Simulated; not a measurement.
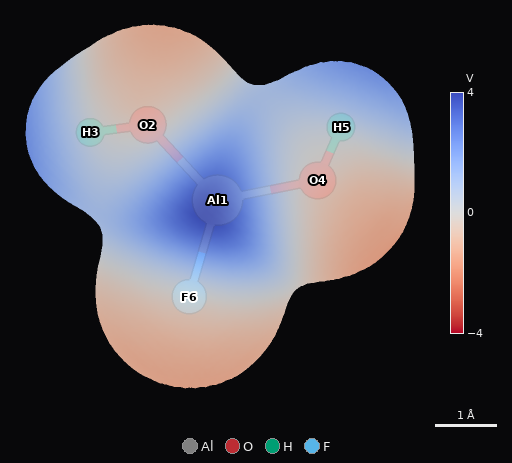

Figure 1: AlFH₂O₂. The electrostatic potential painted on the density surface at 0.002 e/bohr³, seen across its widest extent; red is negative and blue positive.

Computed with RKS B3LYP-D4/def2-SVP.

```xyz
6

Al   -0.0998   -0.1398   -0.0798
O    -0.0028   -0.2224    1.6075
H    -0.7379   -0.0920    2.2129
O     1.2542   -0.3857   -1.0580
H     2.1372   -0.5817   -0.7339
F    -1.5411    0.1884   -0.8315
```

Question: Describe the electrostatic potential map.

Answer: The most negative region (about −1.6 V) lies over O4, the most positive (about +3.8 V) over Al1. O4 is a likely acceptor of a hydrogen bond.

Timing: a run of the B3LYP-D4/def2-SVP relaxation behind this (6 atoms in its input) took 29 s on one thread of Arm Neoverse V2, with a peak memory of 0.14 GiB. The host was shared, so the time is rough. The program was a development build.
